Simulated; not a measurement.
# AlO3−: geometry and frequencies at several levels

Wanted for AlO3−: geometry and frequencies at several levels. Charge -1.

Program: an electronic-structure code. Level of theory: the levels named in each step. These are calculated values, not measurements.

**1. Starting point**

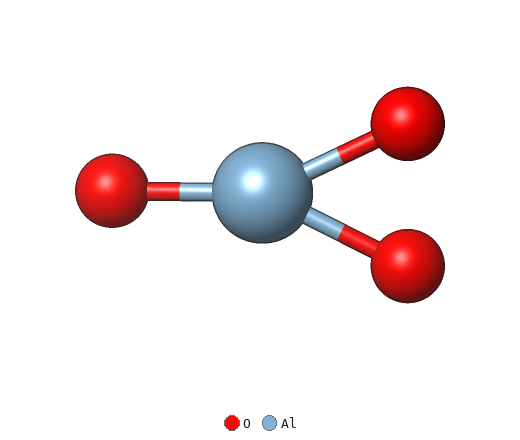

Start, viewed from a chosen angle; oxygen red, aluminium light blue.

As a file:

```xyz
4

O     1.9078   -0.0057   -0.0073
Al    0.3178   -0.0008   -0.0011
O    -1.2240   -0.7514    0.0031
O    -1.2197    0.7584    0.0061
```

**2. A rough first relaxation, PBE-D4/def2-SVPD**

This run stands in another session on the same molecule. It ended at:

```xyz
4

O     1.9824   -0.0058   -0.0075
Al    0.3229   -0.0010   -0.0012
O    -1.2641   -0.8063    0.0031
O    -1.2593    0.8136    0.0064
```

**3. Relaxation, HF/STO-3G**

input.yaml reads:

```yaml
crystal:
  periodic: [false, false, false]
  atoms:
    - { symbol: O, position_ang: [1.98235325, -0.00581778, -0.00753218] }
    - { symbol: Al, position_ang: [0.32292073, -0.00097128, -0.00117066] }
    - { symbol: O, position_ang: [-1.26406252, -0.806291, 0.00311934] }
    - { symbol: O, position_ang: [-1.25933146, 0.81357006, 0.0064235] }
total_charge: -1
basis:
  gaussian: { orbitals: STO-3G }
hamiltonian:
  xc: hf
relax:
  f_tol: 0.002
  max_steps: 150
```

Run with:

```console
> dft run input.yaml --threads 2 --pin off --max-ram 5120MiB --backend cpu --events-out ev --progress --plain --runs-dir out
```

Log, cut to the lines that bear on the results:

```text
Warning: RAYON_NUM_THREADS=2 ignored (pool sized by the plan → 2); use --threads N
[...]
Functional definition: HF
[...]
341 factors; integrals over basis functions are off by at most 1.7e-5 eV
[...]
mean field -12524.53593288 eV, -460.2682060980 hartree, gradient 1.3e-5 eV, S^2 0.000000; 0 other end points of the search recorded, 0 dependent functions left out
[...]
reference -12524.53593288 eV, -460.2682060980 hartree; 19, 19 occupied and 5, 5 virtual orbitals, 341 factors
relax step   1: F+E_penalty+E_count = -12524.53593288 eV  Δ(F+E_penalty+E_count) = +0.000e0 eV  max|allowed force component| = 6.058e0 eV/Å  Δτ_max = 0.0000 Å  (31 SCF iters, accepted)
[...]
relax step   5: F+E_penalty+E_count = -12525.22090740 eV  Δ(F+E_penalty+E_count) = -1.768e-5 eV  max|allowed force component| = 1.067e-2 eV/Å  Δτ_max = 0.0005 Å  (29 SCF iters, accepted)
[...]
relax step   6: F+E_penalty+E_count = -12525.22090801 eV  Δ(F+E_penalty+E_count) = -6.095e-7 eV  max|allowed force component| = 8.254e-5 eV/Å  Δτ_max = 0.0001 Å  (29 SCF iters, accepted)
341 factors; integrals over basis functions are off by at most 1.7e-5 eV
[...]
mean field -12525.22090801 eV, -460.2933784698 hartree, gradient 2.4e-5 eV, S^2 0.000000; 1 other end points of the search recorded, 0 dependent functions left out
[...]
reference -12525.22090801 eV, -460.2933784698 hartree; 19, 19 occupied and 5, 5 virtual orbitals, 341 factors
Total energy: -12525.22090801 eV, -460.2933784698 hartree
Atom 0 at     1.919583    -0.005633    -0.007273 Å, force    -0.000083     0.000006     0.000010 eV/Å
Atom 1 at     0.317669    -0.000960    -0.001194 Å, force     0.000031    -0.000011    -0.000021 eV/Å
Atom 2 at    -1.229817    -0.725942     0.003165 Å, force     0.000024     0.000041     0.000005 eV/Å
Atom 3 at    -1.225556     0.733025     0.006141 Å, force     0.000027    -0.000036     0.000005 eV/Å
Dipole moment:    -0.034894     0.000106     0.000142 e Å
```

Run time: 3.2 s. Hardware: 2 threads of Intel Xeon at 2.50GHz (Skylake/Cascade Lake), shared host; peak memory 0.087 GiB.

Relaxation path:

| step | energy from step 1 (eV) | largest force component (eV/Å) |
| --- | --- | --- |
| 1 | 0.0000 | 6.0584 |
| 2 | -0.6383 | 1.0490 |
| 3 | -0.6839 | 0.2369 |
| 4 | -0.6850 | 0.0329 |
| 5 | -0.6850 | 0.0107 |
| 6 | -0.6850 | 0.0001 |

Step 1 is the start.

Before: Bond lengths: O1–Al2 1.659 Å, Al2–O3 1.780 Å, Al2–O4 1.780 Å. Angles: O1–Al2–O3 152.9°, O1–Al2–O4 152.9°, O3–Al2–O4 54.1°.

After: Bond lengths: O1–Al2 1.602 Å, Al2–O3 1.709 Å, Al2–O4 1.709 Å, O3–O4 1.459 Å. Angles: O1–Al2–O3 154.7°, O1–Al2–O4 154.7°, O3–Al2–O4 50.5°, Al2–O3–O4 64.7°, Al2–O4–O3 64.7°.

**4. Frequencies, HF/STO-3G**

input.yaml reads:

```yaml
crystal:
  periodic: [false, false, false]
  atoms:
    - { symbol: O, position_ang: [1.91958336, -0.00563317, -0.00727314] }
    - { symbol: Al, position_ang: [0.31766926, -0.00095954, -0.00119374] }
    - { symbol: O, position_ang: [-1.22981665, -0.72594232, 0.00316545] }
    - { symbol: O, position_ang: [-1.22555597, 0.73302503, 0.00614143] }
total_charge: -1
basis:
  gaussian: { orbitals: STO-3G }
hamiltonian:
  xc: hf
phonons: {}
```

Run with:

```console
> dft run input.yaml --threads 2 --pin off --max-ram 5120MiB --backend cpu --events-out ev --progress --plain --runs-dir out
```

Log, cut to the lines that bear on the results:

```text
Warning: RAYON_NUM_THREADS=2 ignored (pool sized by the plan → 2); use --threads N
[...]
Functional definition: HF
[...]
342 factors; integrals over basis functions are off by at most 1.9e-5 eV
[...]
mean field -12525.22094024 eV, -460.2933796541 hartree, gradient 8.5e-6 eV, S^2 0.000000; 0 other end points of the search recorded, 0 dependent functions left out
[...]
reference -12525.22094024 eV, -460.2933796541 hartree; 19, 19 occupied and 5, 5 virtual orbitals, 342 factors
[...]
342 factors; integrals over basis functions are off by at most 1.9e-5 eV
[...]
mean field -12525.22081609 eV, -460.2933750916 hartree, gradient 1.5e-6 eV, S^2 0.000000; 0 other end points of the search recorded, 0 dependent functions left out
[...]
reference -12525.22081609 eV, -460.2933750916 hartree; 19, 19 occupied and 5, 5 virtual orbitals, 342 factors
[...]
342 factors; integrals over basis functions are off by at most 1.9e-5 eV
[...]
reference -12525.22093978 eV, -460.2933796373 hartree; 19, 19 occupied and 5, 5 virtual orbitals, 342 factors
[...]
342 factors; integrals over basis functions are off by at most 1.9e-5 eV
mean field -12525.22093976 eV, -460.2933796364 hartree, gradient 1.5e-6 eV, S^2 0.000000; 0 other end points of the search recorded, 0 dependent functions left out
[...]
reference -12525.22093976 eV, -460.2933796364 hartree; 19, 19 occupied and 5, 5 virtual orbitals, 342 factors
Total energy: -12525.22094024 eV, -460.2933796541 hartree
Atom 0 at     1.919583    -0.005633    -0.007273 Å, force    -0.000099     0.000000     0.000011 eV/Å
Atom 1 at     0.317669    -0.000960    -0.001194 Å, force    -0.000202     0.000001    -0.000020 eV/Å
Atom 2 at    -1.229817    -0.725942     0.003165 Å, force     0.000151     0.000112     0.000005 eV/Å
Atom 3 at    -1.225556     0.733025     0.006141 Å, force     0.000151    -0.000113     0.000004 eV/Å
Dipole moment:    -0.034893     0.000102     0.000142 e Å
Vibrations: 194.58 200.69 745.84 823.58 1212.32 1377.51 cm⁻¹, zero-point energy 0.282345 eV
```

It took 5.8 s on 2 threads of Intel Xeon at 2.50GHz (Skylake/Cascade Lake), shared host; peak memory 0.082 GiB.

Harmonic frequencies (cm⁻¹; negative: imaginary): 195, 201, 746, 824, 1212, 1378.

**5. Relaxation, HF/6-31G***

input.yaml reads:

```yaml
crystal:
  periodic: [false, false, false]
  atoms:
    - { symbol: O, position_ang: [1.98235325, -0.00581778, -0.00753218] }
    - { symbol: Al, position_ang: [0.32292073, -0.00097128, -0.00117066] }
    - { symbol: O, position_ang: [-1.26406252, -0.806291, 0.00311934] }
    - { symbol: O, position_ang: [-1.25933146, 0.81357006, 0.0064235] }
total_charge: -1
basis:
  gaussian: { orbitals: "6-31G*" }
hamiltonian:
  xc: hf
relax:
  f_tol: 0.002
  max_steps: 150
```

Run with:

```console
> dft run input.yaml --threads 2 --pin off --max-ram 5120MiB --backend cpu --events-out ev --progress --plain --runs-dir out
```

Log, cut to the lines that bear on the results:

```text
Warning: RAYON_NUM_THREADS=2 ignored (pool sized by the plan → 2); use --threads N
[...]
Functional definition: HF
[...]
585 factors; integrals over basis functions are off by at most 3.1e-4 eV
[...]
mean field -12692.67850464 eV, -466.4473316390 hartree, gradient 1.8e-5 eV, S^2 0.000000; 0 other end points of the search recorded, 0 dependent functions left out
[...]
reference -12692.67850464 eV, -466.4473316390 hartree; 19, 19 occupied and 45, 45 virtual orbitals, 585 factors
relax step   1: F+E_penalty+E_count = -12692.67850464 eV  Δ(F+E_penalty+E_count) = +0.000e0 eV  max|allowed force component| = 2.542e0 eV/Å  Δτ_max = 0.0000 Å  (41 SCF iters, accepted)
[...]
relax step   5: F+E_penalty+E_count = -12692.91487103 eV  Δ(F+E_penalty+E_count) = -3.986e-5 eV  max|allowed force component| = 6.853e-3 eV/Å  Δτ_max = 0.0012 Å  (30 SCF iters, accepted)
[...]
relax step   6: F+E_penalty+E_count = -12692.91487139 eV  Δ(F+E_penalty+E_count) = -3.596e-7 eV  max|allowed force component| = 6.433e-5 eV/Å  Δτ_max = 0.0001 Å  (23 SCF iters, accepted)
585 factors; integrals over basis functions are off by at most 2.6e-4 eV
mean field -12692.91487139 eV, -466.4560179569 hartree, gradient 2.2e-5 eV, S^2 0.000000; 1 other end points of the search recorded, 0 dependent functions left out
[...]
reference -12692.91487139 eV, -466.4560179569 hartree; 19, 19 occupied and 45, 45 virtual orbitals, 585 factors
Total energy: -12692.91487139 eV, -466.4560179569 hartree
Atom 0 at     1.917303    -0.005625    -0.007262 Å, force    -0.000040     0.000003     0.000003 eV/Å
Atom 1 at     0.319626    -0.000967    -0.001207 Å, force     0.000064    -0.000005    -0.000006 eV/Å
Atom 2 at    -1.229754    -0.759393     0.003098 Å, force    -0.000012     0.000022     0.000002 eV/Å
Atom 3 at    -1.225295     0.766475     0.006211 Å, force    -0.000012    -0.000019     0.000001 eV/Å
Dipole moment:    -0.274949     0.000803     0.001044 e Å
```

Run time: 7.8 s. Hardware: 2 threads of Intel Xeon at 2.50GHz (Skylake/Cascade Lake), shared host; peak memory 0.11 GiB.

Relaxation path:

```
step  E - E(step 1) (eV)  largest force component (eV/Å)
   1              0.0000                          2.5424
   2             -0.1811                          1.1939
   3             -0.2354                          0.1994
   4             -0.2363                          0.0516
   5             -0.2364                          0.0069
   6             -0.2364                          0.0001
```

Step 1 is the start.

Before: Bond lengths: O1–Al2 1.659 Å, Al2–O3 1.780 Å, Al2–O4 1.780 Å. Angles: O1–Al2–O3 152.9°, O1–Al2–O4 152.9°, O3–Al2–O4 54.1°.

After: Bond lengths: O1–Al2 1.598 Å, Al2–O3 1.725 Å, Al2–O4 1.725 Å, O3–O4 1.526 Å. Angles: O1–Al2–O3 153.8°, O1–Al2–O4 153.8°, O3–Al2–O4 52.5°, Al2–O3–O4 63.8°, Al2–O4–O3 63.8°.

**6. Frequencies, HF/6-31G***

input.yaml reads:

```yaml
crystal:
  periodic: [false, false, false]
  atoms:
    - { symbol: O, position_ang: [1.91730285, -0.00562489, -0.00726204] }
    - { symbol: Al, position_ang: [0.31962628, -0.00096738, -0.00120698] }
    - { symbol: O, position_ang: [-1.22975377, -0.75939296, 0.0030983] }
    - { symbol: O, position_ang: [-1.22529535, 0.76647523, 0.00621073] }
total_charge: -1
basis:
  gaussian: { orbitals: "6-31G*" }
hamiltonian:
  xc: hf
phonons: {}
```

Run with:

```console
> dft run input.yaml --threads 2 --pin off --max-ram 5120MiB --backend cpu --events-out ev --progress --plain --runs-dir out
```

Log, cut to the lines that bear on the results:

```text
Warning: RAYON_NUM_THREADS=2 ignored (pool sized by the plan → 2); use --threads N
[...]
Functional definition: HF
[...]
584 factors; integrals over basis functions are off by at most 2.9e-4 eV
[...]
mean field -12692.91490200 eV, -466.4560190818 hartree, gradient 2.4e-5 eV, S^2 0.000000; 0 other end points of the search recorded, 0 dependent functions left out
[...]
reference -12692.91490200 eV, -466.4560190818 hartree; 19, 19 occupied and 45, 45 virtual orbitals, 584 factors
[...]
584 factors; integrals over basis functions are off by at most 2.9e-4 eV
[...]
mean field -12692.91484919 eV, -466.4560171410 hartree, gradient 2.1e-6 eV, S^2 0.000000; 0 other end points of the search recorded, 0 dependent functions left out
[...]
reference -12692.91484919 eV, -466.4560171410 hartree; 19, 19 occupied and 45, 45 virtual orbitals, 584 factors
[...]
584 factors; integrals over basis functions are off by at most 2.9e-4 eV
[...]
reference -12692.91485826 eV, -466.4560174745 hartree; 19, 19 occupied and 45, 45 virtual orbitals, 584 factors
[...]
584 factors; integrals over basis functions are off by at most 2.9e-4 eV
mean field -12692.91485827 eV, -466.4560174746 hartree, gradient 3.3e-6 eV, S^2 0.000000; 0 other end points of the search recorded, 0 dependent functions left out
[...]
reference -12692.91485827 eV, -466.4560174746 hartree; 19, 19 occupied and 45, 45 virtual orbitals, 584 factors
Total energy: -12692.91490200 eV, -466.4560190818 hartree
Atom 0 at     1.917303    -0.005625    -0.007262 Å, force    -0.000228     0.000001     0.000001 eV/Å
Atom 1 at     0.319626    -0.000967    -0.001207 Å, force     0.000249    -0.000001    -0.000001 eV/Å
Atom 2 at    -1.229754    -0.759393     0.003098 Å, force    -0.000011     0.000027     0.000000 eV/Å
Atom 3 at    -1.225295     0.766475     0.006211 Å, force    -0.000011    -0.000027    -0.000000 eV/Å
Dipole moment:    -0.274949     0.000801     0.001042 e Å
Vibrations: 284.90 297.17 678.59 701.81 943.80 1246.47 cm⁻¹, zero-point energy 0.257437 eV
```

Run time: 8.3 s. Hardware: 2 threads of Intel Xeon at 2.50GHz (Skylake/Cascade Lake), shared host; peak memory 0.11 GiB.

Harmonic frequencies (cm⁻¹; negative: imaginary): 285, 297, 679, 702, 944, 1246.

**7. Relaxation, LDA/def2-SVPD**

input.yaml reads:

```yaml
crystal:
  periodic: [false, false, false]
  atoms:
    - { symbol: O, position_ang: [1.98235325, -0.00581778, -0.00753218] }
    - { symbol: Al, position_ang: [0.32292073, -0.00097128, -0.00117066] }
    - { symbol: O, position_ang: [-1.26406252, -0.806291, 0.00311934] }
    - { symbol: O, position_ang: [-1.25933146, 0.81357006, 0.0064235] }
total_charge: -1
basis:
  gaussian: { orbitals: def2-SVPD }
hamiltonian:
  xc: lda
relax:
  f_tol: 0.002
  max_steps: 150
```

Run with:

```console
> dft run input.yaml --threads 2 --pin off --max-ram 5120MiB --backend cpu --events-out ev --progress --plain --runs-dir out
```

Log, cut to the lines that bear on the results:

```text
Warning: RAYON_NUM_THREADS=2 ignored (pool sized by the plan → 2); use --threads N
[...]
Functional definition: SPW92
[...]
784 factors; their error is unknown
[...]
mean field -12660.72041905 eV, -465.2728936556 hartree, gradient 1.9e-5 eV, S^2 0.000000; 0 other end points of the search recorded, 0 dependent functions left out
[...]
reference -12660.72045347 eV, -465.2728949206 hartree; 19, 19 occupied and 74, 74 virtual orbitals, 784 factors
relax step   1: F+E_penalty+E_count = -12660.72041905 eV  Δ(F+E_penalty+E_count) = +0.000e0 eV  max|allowed force component| = 8.523e-1 eV/Å  Δτ_max = 0.0000 Å  (29 SCF iters, accepted)
[...]
relax step   5: F+E_penalty+E_count = -12660.74980723 eV  Δ(F+E_penalty+E_count) = -8.227e-5 eV  max|allowed force component| = 1.334e-2 eV/Å  Δτ_max = 0.0012 Å  (23 SCF iters, accepted)
[...]
relax step   6: F+E_penalty+E_count = -12660.74981226 eV  Δ(F+E_penalty+E_count) = -5.037e-6 eV  max|allowed force component| = 7.550e-5 eV/Å  Δτ_max = 0.0004 Å  (21 SCF iters, accepted)
784 factors; their error is unknown
[...]
mean field -12660.74981226 eV, -465.2739738363 hartree, gradient 2.3e-5 eV, S^2 0.000000; 1 other end points of the search recorded, 0 dependent functions left out
[...]
reference -12660.74984656 eV, -465.2739750965 hartree; 19, 19 occupied and 74, 74 virtual orbitals, 784 factors
Total energy: -12660.74984656 eV, -465.2739750965 hartree
Atom 0 at     1.966743    -0.005768    -0.007449 Å, force     0.000053    -0.000005    -0.000002 eV/Å
Atom 1 at     0.322880    -0.000979    -0.001221 Å, force    -0.000075     0.000008     0.000003 eV/Å
Atom 2 at    -1.256164    -0.780798     0.003154 Å, force     0.000012    -0.000063    -0.000001 eV/Å
Atom 3 at    -1.251579     0.788034     0.006355 Å, force     0.000010     0.000059    -0.000001 eV/Å
Dipole moment:    -0.334995     0.000974     0.001269 e Å
```

It took 9.3 s on 2 threads of Intel Xeon at 2.50GHz (Skylake/Cascade Lake), shared host; peak memory 0.16 GiB.

The steps of the relaxation:

```csv
step,E - E(step 1) (eV),largest force component (eV/Å)
1,0.0000,0.8523
2,-0.0191,0.5358
3,-0.0293,0.0558
4,-0.0292,0.1200
5,-0.0294,0.0133
6,-0.0294,0.0001
```

Step 1 is the start. Step 4 was tried and not accepted.

Before: Bond lengths: O1–Al2 1.659 Å, Al2–O3 1.780 Å, Al2–O4 1.780 Å. Angles: O1–Al2–O3 152.9°, O1–Al2–O4 152.9°, O3–Al2–O4 54.1°.

After: Bond lengths: O1–Al2 1.644 Å, Al2–O3 1.761 Å, Al2–O4 1.761 Å, O3–O4 1.569 Å. Angles: O1–Al2–O3 153.6°, O1–Al2–O4 153.6°, O3–Al2–O4 52.9°, Al2–O3–O4 63.6°, Al2–O4–O3 63.6°.

**8. Frequencies, LDA/def2-SVPD**

input.yaml reads:

```yaml
crystal:
  periodic: [false, false, false]
  atoms:
    - { symbol: O, position_ang: [1.96674288, -0.00576758, -0.00744851] }
    - { symbol: Al, position_ang: [0.3228801, -0.0009788, -0.00122053] }
    - { symbol: O, position_ang: [-1.25616447, -0.78079809, 0.00315449] }
    - { symbol: O, position_ang: [-1.25157851, 0.78803447, 0.00635455] }
total_charge: -1
basis:
  gaussian: { orbitals: def2-SVPD }
hamiltonian:
  xc: lda
phonons: {}
```

Run with:

```console
> dft run input.yaml --threads 2 --pin off --max-ram 5120MiB --backend cpu --events-out ev --progress --plain --runs-dir out
```

Log, cut to the lines that bear on the results:

```text
Warning: RAYON_NUM_THREADS=2 ignored (pool sized by the plan → 2); use --threads N
[...]
Functional definition: SPW92
[...]
784 factors; their error is unknown
[...]
mean field -12660.74981226 eV, -465.2739738363 hartree, gradient 8.2e-5 eV, S^2 0.000000; 0 other end points of the search recorded, 0 dependent functions left out
[...]
reference -12660.74984656 eV, -465.2739750965 hartree; 19, 19 occupied and 74, 74 virtual orbitals, 784 factors
[...]
784 factors; their error is unknown
mean field -12660.74977235 eV, -465.2739723693 hartree, gradient 2.4e-6 eV, S^2 0.000000; 0 other end points of the search recorded, 0 dependent functions left out
[...]
reference -12660.74980664 eV, -465.2739736295 hartree; 19, 19 occupied and 74, 74 virtual orbitals, 784 factors
[...]
784 factors; their error is unknown
[...]
reference -12660.74981514 eV, -465.2739739419 hartree; 19, 19 occupied and 74, 74 virtual orbitals, 784 factors
[...]
784 factors; their error is unknown
mean field -12660.74978115 eV, -465.2739726927 hartree, gradient 2.9e-6 eV, S^2 0.000000; 0 other end points of the search recorded, 0 dependent functions left out
[...]
reference -12660.74981544 eV, -465.2739739531 hartree; 19, 19 occupied and 74, 74 virtual orbitals, 784 factors
Total energy: -12660.74984656 eV, -465.2739750965 hartree
Atom 0 at     1.966743    -0.005768    -0.007449 Å, force     0.000046    -0.000000    -0.000000 eV/Å
Atom 1 at     0.322880    -0.000979    -0.001221 Å, force    -0.000070     0.000000     0.000000 eV/Å
Atom 2 at    -1.256164    -0.780798     0.003154 Å, force     0.000012    -0.000059    -0.000000 eV/Å
Atom 3 at    -1.251579     0.788034     0.006355 Å, force     0.000012     0.000059     0.000000 eV/Å
Dipole moment:    -0.334997     0.000976     0.001269 e Å
Vibrations: 242.16 266.97 582.06 648.48 800.03 1096.79 cm⁻¹, zero-point energy 0.225433 eV
```

Wall time 9.2 s (2 threads of Intel Xeon at 2.50GHz (Skylake/Cascade Lake), shared host); peak memory 0.12 GiB.

Harmonic frequencies (cm⁻¹; negative: imaginary): 242, 267, 582, 648, 800, 1097.

**9. Relaxation, PBE-D4/def2-SVPD**

input.yaml reads:

```yaml
crystal:
  periodic: [false, false, false]
  atoms:
    - { symbol: O, position_ang: [1.98235325, -0.00581778, -0.00753218] }
    - { symbol: Al, position_ang: [0.32292073, -0.00097128, -0.00117066] }
    - { symbol: O, position_ang: [-1.26406252, -0.806291, 0.00311934] }
    - { symbol: O, position_ang: [-1.25933146, 0.81357006, 0.0064235] }
total_charge: -1
basis:
  gaussian: { orbitals: def2-SVPD }
hamiltonian:
  xc: pbe
  dispersion: d4
relax:
  f_tol: 0.002
  max_steps: 150
```

Run with:

```console
> dft run input.yaml --threads 2 --pin off --max-ram 5120MiB --backend cpu --events-out ev --progress --plain --runs-dir out
```

Log, cut to the lines that bear on the results:

```text
Warning: RAYON_NUM_THREADS=2 ignored (pool sized by the plan → 2); use --threads N
[...]
Functional definition: PBE
[...]
784 factors; their error is unknown
[...]
mean field -12722.77039163 eV, -467.5531880888 hartree, gradient 1.3e-5 eV, S^2 0.000000; 0 other end points of the search recorded, 0 dependent functions left out
[...]
reference -12722.77042791 eV, -467.5531894222 hartree; 19, 19 occupied and 74, 74 virtual orbitals, 784 factors
relax step   1: F+E_penalty+E_count = -12722.84718964 eV  Δ(F+E_penalty+E_count) = +0.000e0 eV  max|allowed force component| = 1.925e-2 eV/Å  Δτ_max = 0.0000 Å  (28 SCF iters, accepted)
[...]
relax step   2: F+E_penalty+E_count = -12722.84720633 eV  Δ(F+E_penalty+E_count) = -1.670e-5 eV  max|allowed force component| = 1.254e-2 eV/Å  Δτ_max = 0.0004 Å  (20 SCF iters, accepted)
[...]
relax step   3: F+E_penalty+E_count = -12722.84721776 eV  Δ(F+E_penalty+E_count) = -1.143e-5 eV  max|allowed force component| = 8.523e-4 eV/Å  Δτ_max = 0.0007 Å  (23 SCF iters, accepted)
784 factors; their error is unknown
[...]
mean field -12722.77045029 eV, -467.5531902447 hartree, gradient 2.0e-5 eV, S^2 0.000000; 1 other end points of the search recorded, 0 dependent functions left out
[...]
reference -12722.77048657 eV, -467.5531915780 hartree; 19, 19 occupied and 74, 74 virtual orbitals, 784 factors
Total energy: -12722.84725405 eV, -467.5560127306 hartree
Atom 0 at     1.982906    -0.005817    -0.007583 Å, force     0.000391     0.000004     0.000416 eV/Å
Atom 1 at     0.323449    -0.000978    -0.001073 Å, force    -0.000305    -0.000009    -0.000852 eV/Å
Atom 2 at    -1.264601    -0.805356     0.003098 Å, force    -0.000045    -0.000295     0.000218 eV/Å
Atom 3 at    -1.259875     0.812640     0.006398 Å, force    -0.000041     0.000299     0.000219 eV/Å
Dipole moment:    -0.335593     0.000981     0.001504 e Å
```

Run time: 7.6 s. Hardware: 2 threads of Intel Xeon at 2.50GHz (Skylake/Cascade Lake), shared host; peak memory 0.16 GiB.

Relaxation path:

| step | E - E(step 1) (eV) | largest force component (eV/Å) |
| --- | --- | --- |
| 1 | 0.0000 | 0.0192 |
| 2 | 0.0000 | 0.0125 |
| 3 | 0.0000 | 0.0009 |

Step 1 is the start.

Before: Bond lengths: O1–Al2 1.659 Å, Al2–O3 1.780 Å, Al2–O4 1.780 Å. Angles: O1–Al2–O3 152.9°, O1–Al2–O4 152.9°, O3–Al2–O4 54.1°.

After: Bond lengths: O1–Al2 1.659 Å, Al2–O3 1.780 Å, Al2–O4 1.780 Å. Angles: O1–Al2–O3 153.0°, O1–Al2–O4 153.0°, O3–Al2–O4 54.1°.

(Continued in part 2 of 2.)
